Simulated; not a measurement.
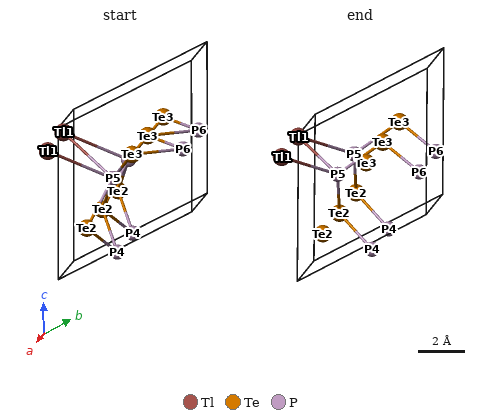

The structure of crystalline TlTe$_{2}$P$_{3}$ (built on the YB2Ru3-191 type type) before (left) and after (right) a relaxation, at one scale.

Style: ball-and-stick. Shown: the cell of the calculation, reduced to other axes, repeated 2 × 1 × 1 with one cell outlined, slightly off an axis. Lengths and directions refer to the drawn axes.

Case: shaken.

These are results of DFT, PBEsol, plane waves, PAW, not measurements. Settings: plane-wave cutoff 420 eV; k-point mesh 6 × 6 × 6; occupations fermi dirac; smearing width 0.05 eV; no spin polarisation; cell and atoms relaxed; force threshold 0.01 eV/Å; at most 120 steps.

**Summarise the run.**

The atom that moves furthest relative to the cell is P4 (0.85 Å roughly along [−1 3 −1]). Largest moves by element: P 0.85 Å, Te 0.28 Å, Tl 0.26 Å. The drawn cell changes as follows: a 3.717 → 3.969 Å (+6.8 %), b 6.792 → 6.582 Å (−3.1 %), c 6.815 → 6.582 Å (−3.4 %), α 60.9° → 60.0°, β 89.5° → 90.0°, γ 89.8° → 90.0°; the volume changes by −1.0 %. Among the contacts that change: Tl1–P6 3.919 → 2.929 Å, Tl1–P4 3.906 → 2.929 Å, Tl1–P4 (another image) 3.863 → 4.769 Å, Tl1–P6 (another image) 3.894 → 4.772 Å. New bonds form, among them: Tl1–P4 (3.91 → 2.93 Å), Tl1–P6 (3.92 → 2.93 Å). Among the angles between lasting bonds that change: P5–Te2–P6 77.0° → 90.8°, P4–Te3–P5 78.3° → 90.8°, P5–Te3–P6 79.9° → 90.8°. The space group (tolerance 0.01 Å) goes from P1 (No. 1) to P31m (No. 157). After 13 accepted moves (14 points after the start) the energy has fallen by 157 meV per atom. The largest force component goes from 1.1 to 0.0032 eV/Å. Pressure: 1.10 GPa at the start and 0.01 GPa at the end. At 1 point the geometry stayed and the basis and grid were re-selected for the new cell (energy shift of 0.1 meV per atom at most each time).

The PBEsol relaxation behind this (6 atoms in its input) took 7.3 min of wall time on 2 threads of Arm Neoverse V1, with a peak memory of 0.85 GiB. Launch command: `dft run input.yaml --threads 2 --pin off --max-ram 2211MiB --backend cpu --events-out ev --progress --plain --runs-dir out`. The host was shared, so the time is rough. The program was a development build.
